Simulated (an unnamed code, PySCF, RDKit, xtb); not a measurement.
# Solving CH2Cl2F2Ge, step by step, part 2 of 2

Only the formula CH2Cl2F2Ge is given. Aim: find the structure of lowest free energy at 298.15 K, then its properties.

xtb, the unnamed code and PySCF; isolated molecules.

### Step 12. The ranking

Energies in kcal/mol from c157d; G adds the thermal terms to the CCSD(T)/def2-SVP + MP2/def2-TZVPP - MP2/def2-SVP energy. The columns left of the relaxed level are at the tight-binding geometries.

| label | SMILES | spin | GFN2-xTB | HF/STO-3G | r2SCAN-D4/def2-SVP | B3LYP-D3(BJ)/def2-SVP | HF/def2-SVP | MP2/def2-SVP | CCSD(T)/def2-SVP + MP2/def2-TZVPP - MP2/def2-SVP | G | share at equilibrium | T1 |
| --- | --- | --- | --- | --- | --- | --- | --- | --- | --- | --- | --- | --- |
| c157d | [F][Ge]([F])([Cl])[CH2]Cl | singlet | 0.0 | 0.0 | 0.0 | 0.0 | 0.0 | 0.0 | 0.0 | 0.0 | 78.2 % | 0.011 |
| c157a | [F][Ge]([F])([Cl])[CH2]Cl | singlet | 1.3 | -0.9 | 0.3 | 0.2 | 0.2 | 0.3 | 0.3 | 0.8 | 21.8 % | 0.011 |
| c374a | F[CH2][Ge]([F])([Cl])[Cl] | singlet | -6.3 | -21.2 | 3.0 | 2.6 | 1.9 | 7.4 | 7.1 | 7.8 | < 0.1 % | 0.011 |

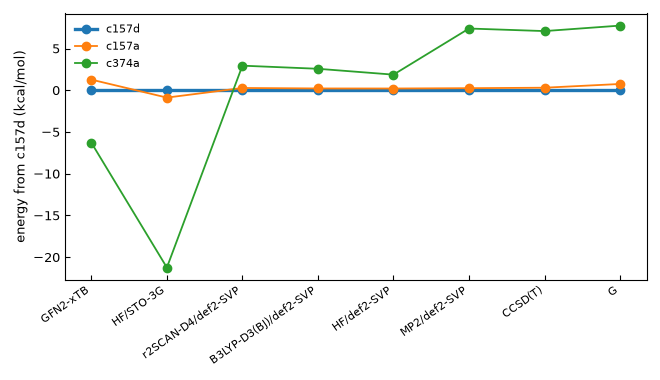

The finalists at each level, measured from c157d.

Lowest found: c157d, `[F][Ge]([F])([Cl])[CH2]Cl`, a singlet of point group C1. Bond lengths: C1–Cl2 1.791 Å, C1–Ge6 1.950 Å, Cl3–Ge6 2.134 Å, F4–Ge6 1.732 Å, F5–Ge6 1.727 Å, C1–H7 1.099 Å, C1–H8 1.098 Å. Some angles: Cl2–C1–Ge6 110.4°, C1–Ge6–Cl3 114.5°, C1–Ge6–F4 109.1°, C1–Ge6–F5 111.0°, Cl3–Ge6–F4 108.4°, Cl3–Ge6–F5 108.4°, F4–Ge6–F5 104.9°, Cl2–C1–H7 109.4°, Cl2–C1–H8 109.4°, Ge6–C1–H7 108.9°.

```xyz
8

C     1.3506   -2.0883    1.1035
Cl    2.4120   -1.7243   -0.2927
Cl    0.4591    1.2274    1.2302
F     0.0630   -0.8797    3.5308
F     2.6513   -0.1325    3.0229
Ge    1.1599   -0.5164    2.2410
H     1.7921   -2.9031    1.6939
H     0.3618   -2.3970    0.7385
```

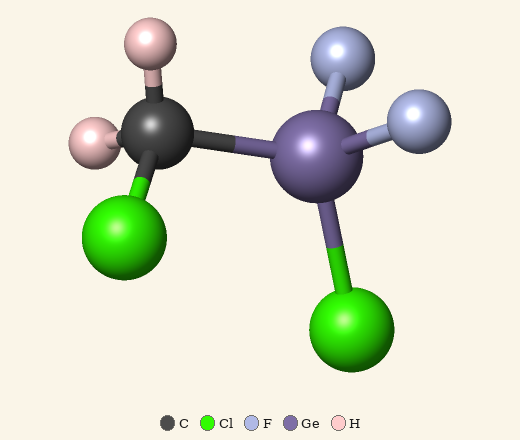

The lowest structure found, seen from a chosen angle (carbon dark grey, chlorine green, fluorine light blue, germanium purple, hydrogen pink).

### Step 13. Density, orbitals and dipole (PBE0/def2-SVPD)

File input.yaml:

```yaml
crystal:
  periodic: [false, false, false]
  atoms:
    - {symbol: C, position_ang: [1.350623, -2.088305, 1.103544]}
    - {symbol: Cl, position_ang: [2.412045, -1.724323, -0.292652]}
    - {symbol: Cl, position_ang: [0.459068, 1.227387, 1.230185]}
    - {symbol: F, position_ang: [0.063046, -0.879700, 3.530839]}
    - {symbol: F, position_ang: [2.651309, -0.132524, 3.022875]}
    - {symbol: Ge, position_ang: [1.159861, -0.516390, 2.241046]}
    - {symbol: H, position_ang: [1.792079, -2.903058, 1.693874]}
    - {symbol: H, position_ang: [0.361811, -2.396969, 0.738543]}
basis:
  gaussian: {orbitals: def2-SVPD}
hamiltonian: {xc: pbe0}
output: {forces: true, orbitals: {seedname: orbitals}}
```

The run is started by

```sh
$ dft run input.yaml --threads 2 --pin off --max-ram 4350MiB --events-out events.jsonl --progress --plain --runs-dir runs
```

Output (excerpt; [...] marks lines left out):

```text
Warning: RAYON_NUM_THREADS=2 ignored (pool sized by the plan → 2); use --threads N
Functional definition: PBE0
  name "PBE0"
[...]
1661 factors; integrals over basis functions are off by at most 1.1e-3 eV
[...]
mean field -88029.37761979 eV, -3235.0199590720 hartree, gradient 7.1e-5 eV, S^2 0.000000; 0 other end points of the search recorded, 0 dependent functions left out
[...]
Atom 3 at     0.063046    -0.879700     3.530839 Å, force    -0.026442    -0.004437     0.028357 eV/Å
Atom 4 at     2.651309    -0.132524     3.022875 Å, force     0.009735     0.017422     0.013470 eV/Å
Atom 5 at     1.159861    -0.516390     2.241046 Å, force    -0.010219    -0.035775    -0.266977 eV/Å
Atom 6 at     1.792079    -2.903058     1.693874 Å, force     0.025099     0.032727    -0.031056 eV/Å
Atom 7 at     0.361811    -2.396969     0.738543 Å, force     0.040479     0.027914    -0.024081 eV/Å
Dipole moment:    -0.161620    -0.433075    -0.257474 e Å
```

Wall time 4.8 s (2 threads of Intel Xeon 6975P-C (Granite Rapids), shared host); peak memory 0.6 GiB.

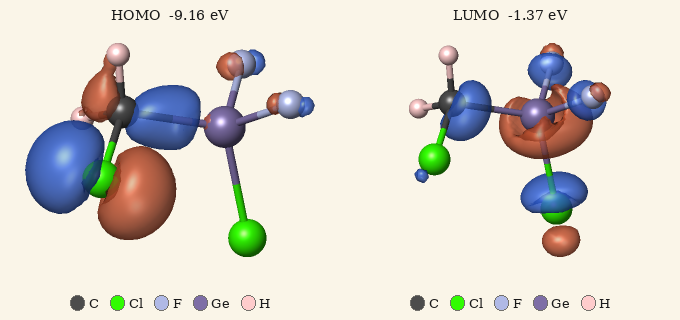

Frontier orbitals of this run, surfaces at ±0.2 Å^-3/2.

### Step 14. Frequencies after a tight-binding relaxation (GFN2-xTB)

File start.xyz:

```xyz
8
c157d
C      1.350623    -2.088305     1.103544
Cl     2.412045    -1.724323    -0.292652
Cl     0.459068     1.227387     1.230185
F      0.063046    -0.879700     3.530839
F      2.651309    -0.132524     3.022875
Ge     1.159861    -0.516390     2.241046
H      1.792079    -2.903058     1.693874
H      0.361811    -2.396969     0.738543
```

The run is started by

```sh
$ xtb start.xyz --gfn 2 --ohess tight
```

Output (excerpt; [...] marks lines left out):

```text
[...]
         ::                     SUMMARY                     ::
         :::::::::::::::::::::::::::::::::::::::::::::::::::::
         :: total energy             -23.776603204331 Eh    ::
         :: gradient norm              0.000075302421 Eh/a0 ::
         :: HOMO-LUMO gap              5.002815433350 eV    ::
         ::.................................................::
         :: SCC energy               -23.828848777900 Eh    ::
         :: -> isotropic ES            0.016099356888 Eh    ::
         :: -> anisotropic ES          0.000011074915 Eh    ::
         :: -> anisotropic XC          0.000512719771 Eh    ::
         :: -> dispersion             -0.006279613539 Eh    ::
         :: repulsion energy           0.052245573569 Eh    ::
         :: add. restraining           0.000000000000 Eh    ::
         :: total charge              -0.000000000000 e     ::
         :::::::::::::::::::::::::::::::::::::::::::::::::::::
[...]
          | TOTAL ENERGY              -23.776603204411 Eh   |
          | TOTAL ENTHALPY            -23.735707836517 Eh   |
          | TOTAL FREE ENERGY         -23.781879665772 Eh   |
          | GRADIENT NORM               0.000075296594 Eh/α |
[...]
```

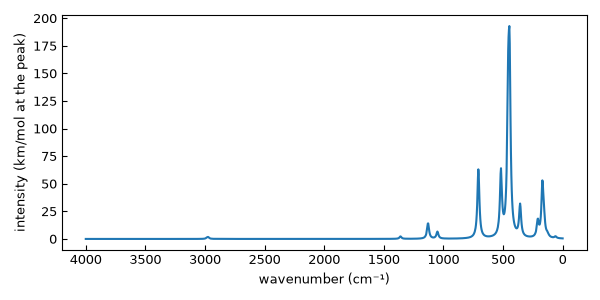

Harmonic infrared spectrum, unscaled, lines broadened by 10 cm⁻¹.

### Step 15. Electronic excitations (TD-CAM-B3LYP/def2-SVPD)

An in-house driver calls PySCF's response routines at TD-CAM-B3LYP/def2-SVPD; it has no typed input.

Output:

```text
coarse grid: 40776 points
cycle   1  E = -3235.7360808594  dE = -1.429e-01  |g| = 9.319e-01  |ddm| = 3.526e+00
cycle   2  E = -3235.5969191675  dE =  1.392e-01  |g| = 1.375e+00  |ddm| = 2.393e+00
cycle   3  E = -3235.8969815061  dE = -3.001e-01  |g| = 8.760e-02  |ddm| = 1.185e+00
cycle   4  E = -3235.8982737787  dE = -1.292e-03  |g| = 4.076e-02  |ddm| = 1.541e-01
cycle   5  E = -3235.8985514987  dE = -2.777e-04  |g| = 5.186e-03  |ddm| = 4.169e-02
cycle   6  E = -3235.8985590669  dE = -7.568e-06  |g| = 1.591e-03  |ddm| = 1.078e-02
final grid: 81696 points
cycle   7  E = -3235.8984729618  dE = -3.739e-07  |g| = 1.678e-03  |ddm| = 4.712e-03
cycle   8  E = -3235.8984727685  dE =  1.933e-07  |g| = 1.931e-03  |ddm| = 3.808e-03
cycle   9  E = -3235.8984736464  dE = -8.779e-07  |g| = 1.730e-04  |ddm| = 2.051e-03
cycle  10  E = -3235.8984736519  dE = -5.506e-09  |g| = 5.086e-05  |ddm| = 1.811e-04
cycle  11  E = -3235.8984736527  dE = -7.967e-10  |g| = 2.583e-05  |ddm| = 9.917e-05
converged SCF energy = -3235.8984736527

Static polarisability (au): isotropic 66.811, principal 56.938 68.595 74.899

Singlet excitations
state   eV       nm        f      main configurations
  1   6.7604    183.4   0.03256   H->L+1 0.55, H->L 0.34
  2   6.9845    177.5   0.00222   H-1->L+1 0.52, H-1->L 0.36
  3   7.1636    173.1   0.05185   H->L 0.45, H->L+1 0.29, H-3->L 0.16
  4   7.2826    170.2   0.02564   H-2->L 0.69
  5   7.4071    167.4   0.01676   H-3->L 0.59, H->L 0.13
  6   7.6561    161.9   0.00322   H-1->L 0.51, H-1->L+1 0.34
  7   8.5330    145.3   0.11695   H->L+2 0.79
  8   8.6859    142.7   0.00080   H-2->L+1 0.47, H->L+3 0.11

Triplet excitations (Tamm-Dancoff, eV): 6.0138 6.2694 6.5572
```

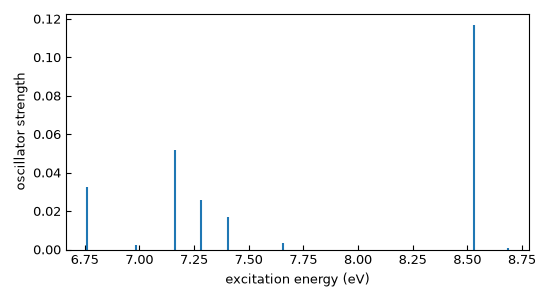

Vertical excitations as sticks.

The roots found:

| excited state | energy (eV) | strength |
| --- | --- | --- |
| 1 | 6.760 | 0.0326 |
| 2 | 6.984 | 0.0022 |
| 3 | 7.164 | 0.0519 |
| 4 | 7.283 | 0.0256 |
| 5 | 7.407 | 0.0168 |
| 6 | 7.656 | 0.0032 |
| 7 | 8.533 | 0.1169 |
| 8 | 8.686 | 0.0008 |

### Step 16. NMR shieldings (GIAO PBE0/pcSseg-1)

An in-house driver calls PySCF's response routines at GIAO PBE0/pcSseg-1; it has no typed input.

Output:

```text
coarse grid: 40776 points
cycle   1  E = -3235.2643558868  dE = -1.634e-01  |g| = 1.234e+00  |ddm| = 2.864e+00
cycle   2  E = -3234.9517682162  dE =  3.126e-01  |g| = 1.892e+00  |ddm| = 1.898e+00
cycle   3  E = -3235.4388804373  dE = -4.871e-01  |g| = 2.082e-01  |ddm| = 1.253e+00
cycle   4  E = -3235.4448166485  dE = -5.936e-03  |g| = 7.876e-02  |ddm| = 1.661e-01
cycle   5  E = -3235.4456189628  dE = -8.023e-04  |g| = 8.546e-03  |ddm| = 5.342e-02
cycle   6  E = -3235.4456351376  dE = -1.617e-05  |g| = 3.217e-03  |ddm| = 1.167e-02
cycle   7  E = -3235.4456373320  dE = -2.194e-06  |g| = 9.958e-04  |ddm| = 3.082e-03
final grid: 81696 points
cycle   8  E = -3235.4455812703  dE =  1.477e-07  |g| = 1.469e-03  |ddm| = 1.889e-03
cycle   9  E = -3235.4455806934  dE =  5.769e-07  |g| = 2.283e-03  |ddm| = 2.572e-03
cycle  10  E = -3235.4455816996  dE = -1.006e-06  |g| = 1.270e-04  |ddm| = 1.561e-03
cycle  11  E = -3235.4455817024  dE = -2.750e-09  |g| = 2.775e-05  |ddm| = 9.565e-05
cycle  12  E = -3235.4455817025  dE = -1.382e-10  |g| = 3.475e-06  |ddm| = 2.315e-05
converged SCF energy = -3235.4455817025

GIAO shielding tensors (ppm)
atom      isotropic    diamagn.    paramagn.     s11        s22        s33       span
  0 C      146.170     253.371    -107.201    123.045    142.759    172.707     49.663
  1 Cl     908.326    1146.749    -238.424    799.160    828.643   1097.174    298.015
  2 Cl     877.708    1149.055    -271.346    739.221    835.300   1058.604    319.384
  3 F      303.045     475.146    -172.101    237.900    293.291    377.943    140.043
  4 F      309.552     473.615    -164.063    250.210    287.791    390.655    140.445
  5 Ge    1297.370    2754.129   -1456.759   1204.652   1285.835   1401.622    196.970
  6 H       27.752      25.460       2.292     21.583     27.238     34.433     12.850
  7 H       27.900      30.765      -2.865     22.047     27.348     34.306     12.259
```

Isotropic shieldings, averaged over atoms that the bond graph makes equivalent (absolute, not shifts):

| atoms | shielding (ppm) |
| --- | --- |
| C1 | 146.2 |
| Cl2 | 908.3 |
| Cl3 | 877.7 |
| F4, F5 | 306.3 |
| Ge6 | 1297.4 |
| H7, H8 | 27.83 |

### Step 17. The cation at the same geometry (PBE0/def2-SVPD)

File input.yaml:

```yaml
basis:
  gaussian: {orbitals: def2-SVPD}
crystal:
  periodic: [false, false, false]
  atoms:
    - symbol: C
      position_ang: [1.350623, -2.088305, 1.103544]
    - symbol: Cl
      position_ang: [2.412045, -1.724323, -0.292652]
    - symbol: Cl
      position_ang: [0.459068, 1.227387, 1.230185]
    - symbol: F
      position_ang: [0.063046, -0.879700, 3.530839]
    - symbol: F
      position_ang: [2.651309, -0.132524, 3.022875]
    - symbol: Ge
      position_ang: [1.159861, -0.516390, 2.241046]
    - symbol: H
      position_ang: [1.792079, -2.903058, 1.693874]
    - symbol: H
      position_ang: [0.361811, -2.396969, 0.738543]
hamiltonian: {xc: {name: PBE0}}
magnetization: {spin_polarized: true, initial_magnetization: 1}
total_charge: 1
```

The run is started by

```sh
$ dft run input.yaml --threads 2 --pin off --max-ram 4350MiB --events-out events.jsonl --progress --plain --runs-dir runs
```

Output (excerpt; [...] marks lines left out):

```text
Warning: RAYON_NUM_THREADS=2 ignored (pool sized by the plan → 2); use --threads N
[... 2 set-up lines as earlier in the session ...]
[...]
1661 factors; integrals over basis functions are off by at most 1.1e-3 eV
[...]
mean field -88018.03533811 eV, -3234.6031379085 hartree, gradient 6.2e-6 eV, S^2 0.754333; 7 other end points of the search recorded, 0 dependent functions left out
reference -88018.03538568 eV, -3234.6031396564 hartree; 46, 45 occupied and 128, 129 virtual orbitals, 1661 factors
Total energy: -88018.03538568 eV, -3234.6031396564 hartree
```

Run time: 19 s. Hardware: 2 threads of Intel Xeon 6975P-C (Granite Rapids), shared host; peak memory 0.89 GiB.

Difference from the parent: 11.34 eV.

### Step 18. The anion at the same geometry (PBE0/def2-SVPD)

Changes to input.yaml since step 17:

```diff
@@ -1,3 +1 @@
-basis:
-  gaussian: {orbitals: def2-SVPD}
 crystal:
@@ -21,4 +19,7 @@
       position_ang: [0.361811, -2.396969, 0.738543]
+basis:
+  gaussian: {orbitals: def2-SVPD}
+total_charge: -1
+magnetization: {spin_polarized: true, initial_magnetization: 1}
 hamiltonian: {xc: {name: PBE0}}
-magnetization: {spin_polarized: true, initial_magnetization: 1}
-total_charge: 1
+scf: {lower_state_search: "off"}
```

The run is started by

```sh
$ dft run input.yaml --threads 2 --pin off --max-ram 4350MiB --events-out events.jsonl --progress --plain --runs-dir runs
```

Output (excerpt; [...] marks lines left out):

```text
Warning: RAYON_NUM_THREADS=2 ignored (pool sized by the plan → 2); use --threads N
[... 2 set-up lines as earlier in the session ...]
[...]
1661 factors; integrals over basis functions are off by at most 1.1e-3 eV
[...]
mean field -88029.12753924 eV, -3235.0107687814 hartree, gradient 7.9e-6 eV, S^2 0.751649; 0 other end points of the search recorded, 0 dependent functions left out
reference -88029.12757707 eV, -3235.0107701717 hartree; 47, 46 occupied and 127, 128 virtual orbitals, 1661 factors
Total energy: -88029.12757707 eV, -3235.0107701717 hartree
Checks for a lower state left out: stability, starts, cluster_reference, orbital_swaps, neighbouring_geometries, increment
```

It took 5.7 s on 2 threads of Intel Xeon 6975P-C (Granite Rapids), shared host; peak memory 0.67 GiB.

Parent less the species with the added electron: -0.25 eV. The extra electron isn't bound at this geometry, so the number measures the basis, not the molecule.

### Step 19. The triplet at the same geometry (PBE0/def2-SVPD)

Changes to input.yaml since step 18:

```diff
@@ -20,6 +20,8 @@
 basis:
-  gaussian: {orbitals: def2-SVPD}
-total_charge: -1
-magnetization: {spin_polarized: true, initial_magnetization: 1}
-hamiltonian: {xc: {name: PBE0}}
-scf: {lower_state_search: "off"}
+  gaussian:
+    orbitals: def2-SVPD
+magnetization:
+  spin_polarized: true
+  initial_magnetization: 2
+hamiltonian:
+  xc: pbe0
```

The run is started by

```sh
$ dft run input.yaml --threads 2 --pin off --max-ram 4350MiB --events-out events.jsonl --progress --plain --runs-dir runs
```

Output (excerpt; [...] marks lines left out):

```text
Warning: RAYON_NUM_THREADS=2 ignored (pool sized by the plan → 2); use --threads N
[... 2 set-up lines as earlier in the session ...]
[...]
1661 factors; integrals over basis functions are off by at most 1.1e-3 eV
[...]
mean field -88023.36967418 eV, -3234.7991711431 hartree, gradient 1.2e-5 eV, S^2 2.005496; 4 other end points of the search recorded, 0 dependent functions left out
reference -88023.36971703 eV, -3234.7991727179 hartree; 47, 45 occupied and 127, 129 virtual orbitals, 1661 factors
Total energy: -88023.36971703 eV, -3234.7991727179 hartree
```

It took 18 s on 2 threads of Intel Xeon 6975P-C (Granite Rapids), shared host; peak memory 0.89 GiB.

It lies 6.01 eV above the singlet.

### Step 20. What came out

What follows sums up all 2 parts.

| quantity | value |
| --- | --- |
| lowest structure found | [F][Ge]([F])([Cl])[CH2]Cl, singlet, C1 |
| next finalist | [F][Ge]([F])([Cl])[CH2]Cl, singlet, 0.8 kcal/mol higher in G |
| share at equilibrium, among the finalists | 78.2 % |
| funnel | 28 starts, 24 minima at GFN2-xTB, 7 screening runs, 3 relaxed, 3 ranked |
| harmonic wavenumbers, lowest and highest (B3LYP-D3(BJ)/def2-SVP) | 36 and 3167 cm⁻¹ |
| rotational constants, same geometry | 0.06872, 0.03823, 0.03148 cm⁻¹ |
| dipole moment (PBE0/def2-SVPD) | 2.54 D |
| HOMO energy (PBE0/def2-SVPD) | -9.16 eV |
| LUMO energy (PBE0/def2-SVPD) | -1.37 eV |
| HOMO–LUMO gap (PBE0/def2-SVPD) | 7.79 eV |
| lowest excitation (TD-CAM-B3LYP/def2-SVPD) | 6.76 eV (f = 0.033) |
| strongest of the states computed, same level | 8.53 eV (f = 0.117) |
| lowest triplet excitation, same level, Tamm-Dancoff | 6.01 eV |
| vertical ionisation energy | 11.34 eV |
| vertical electron affinity | -0.25 eV (unbound: the value depends on the basis) |
| vertical triplet less singlet | +6.01 eV |

The lowest structure found is `[F][Ge]([F])([Cl])[CH2]Cl`. The next finalist is drawn with the same bonds. At 0.8 kcal/mol the two aren't resolved. r2SCAN-D4/def2-SVP, B3LYP-D3(BJ)/def2-SVP, HF/def2-SVP and MP2/def2-SVP already put its bonding pattern lowest among the structures in one piece; GFN2-xTB favours the singlet [Cl][CH2][Cl].[F][Ge][F] ‡ (c558, not a finalist); HF/STO-3G favours the singlet F[CH2][Ge]([F])([Cl])[Cl]. The search is not exhaustive (a finite list of starts, one conformer a finalist), so a lower isomer can't be ruled out. Patterns outside the rules of the enumeration were met only by chance. The lowest isomer need not be the one that is made and kept in a bottle, which depends on barriers.

‡ marks the bonded skeleton alone, with all bonds drawn single: no Lewis structure was assigned that passes a check against the bond lengths.
